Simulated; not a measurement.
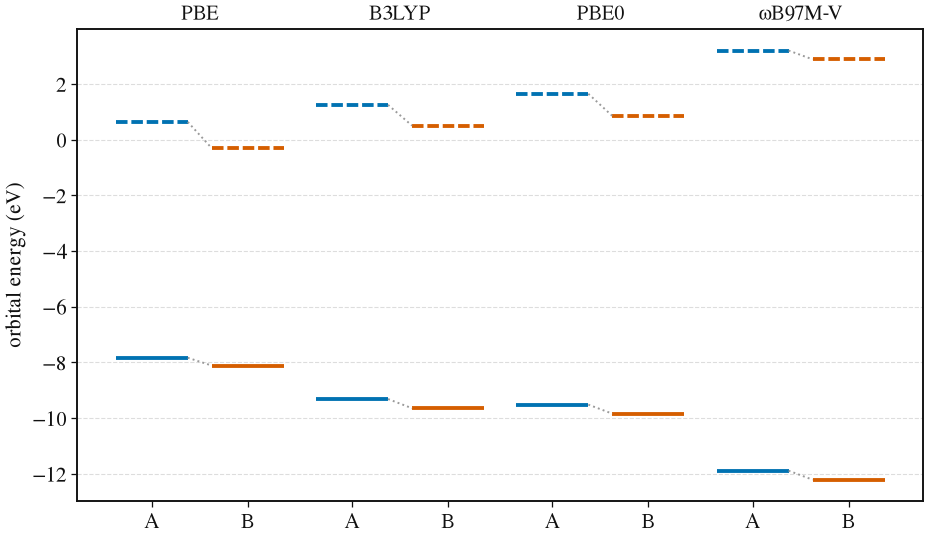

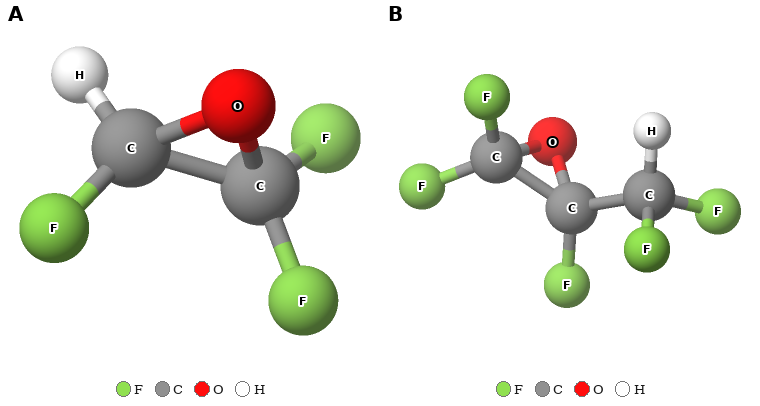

One change: A, C₂HF₃O (SMILES F[C@H]1OC1(F)F), becomes B, C₃HF₅O (SMILES FC(F)[C@]1(F)OC1(F)F). H on C is replaced by CHF₂ (bound through C). HOMO (solid) and LUMO (dashed) computed in def2-TZVPP at PBE0-D4/def2-TZVP geometries, both minima by their frequencies, gas phase. Empty levels above zero depend strongly on the basis.

Question: What does the change do to HOMO and LUMO?

Answer: PBE: the HOMO falls by 0.28 eV, the LUMO falls by 0.94 eV, and the separation goes from 8.47 to 7.80 eV. B3LYP: the HOMO falls by 0.33 eV, the LUMO falls by 0.75 eV, and the separation goes from 10.56 to 10.15 eV. PBE0: the HOMO falls by 0.33 eV, the LUMO falls by 0.80 eV, and the separation goes from 11.16 to 10.69 eV. ωB97M-V: the HOMO falls by 0.32 eV, the LUMO falls by 0.32 eV, and the separation goes from 15.09 to 15.09 eV.

Question: Do the functionals agree on the effect?

Answer: They agree on the direction for both levels; the HOMO shift lies between −0.33 and −0.28 eV and the LUMO shift between −0.94 and −0.32 eV, while the separations themselves differ by up to 7.3 eV between functionals.

Known limits of this run: one conformer of each flexible molecule.
